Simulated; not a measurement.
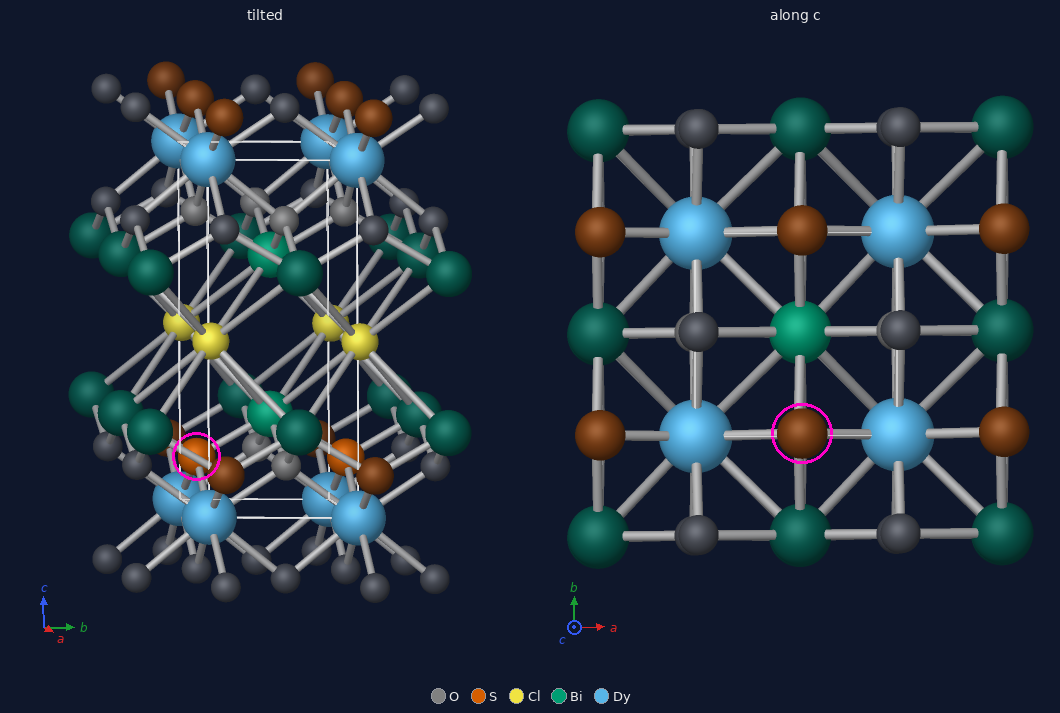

This ball-and-stick model is shown slightly off an axis and along the c axis. The lines enclose the simulation cell; boundary atoms appear with their images. Atoms outside the box are added where they are bonded to one inside, in fainter colours.

Cell dimensions are a = 3.95 Å, b = 3.97 Å, c = 9.41 Å, α = 91.61°, β = 91.17°, γ = 89.47°.

Formula?

DyBi2SClO3. The cell holds 1 Dy, 2 Bi, 1 S, 1 Cl, 3 O, counting shared atoms by their share.

What is the environment of the ringed atom?

It is the only sulfur atom in the cell, bonded to two Bi and two Dy in a distorted tetrahedral arrangement (about 2.2 to 2.3 Å to Bi, 2.3 to 2.5 Å to Dy).

What are the neighbours of Cl?

Each Cl has eight Bi in a cubic arrangement at about 3.4 to 3.6 Å.

Give the coordination environment of O.

Two Bi and two Dy in a distorted tetrahedral arrangement (about 2.2 to 2.4 Å to Bi, 2.4 to 2.6 Å to Dy).

Describe the bonded network.

The bonds build a three-dimensional framework.

Where the cell comes from: a known structure type with a point defect put in, with the atoms shaken. No relaxation was applied. It was run through an electronic-structure code as a DFT input.

At this level of theory the cell isn't at rest (compressed, at 13 GPa and forces up to 5.9 eV/Å), so its distances can differ from those at equilibrium, the more so the softer the solid.

Cost: the run behind this (8 atoms in its input) took 51 s (wall time) on one thread (processor not recorded). The program was a development build.
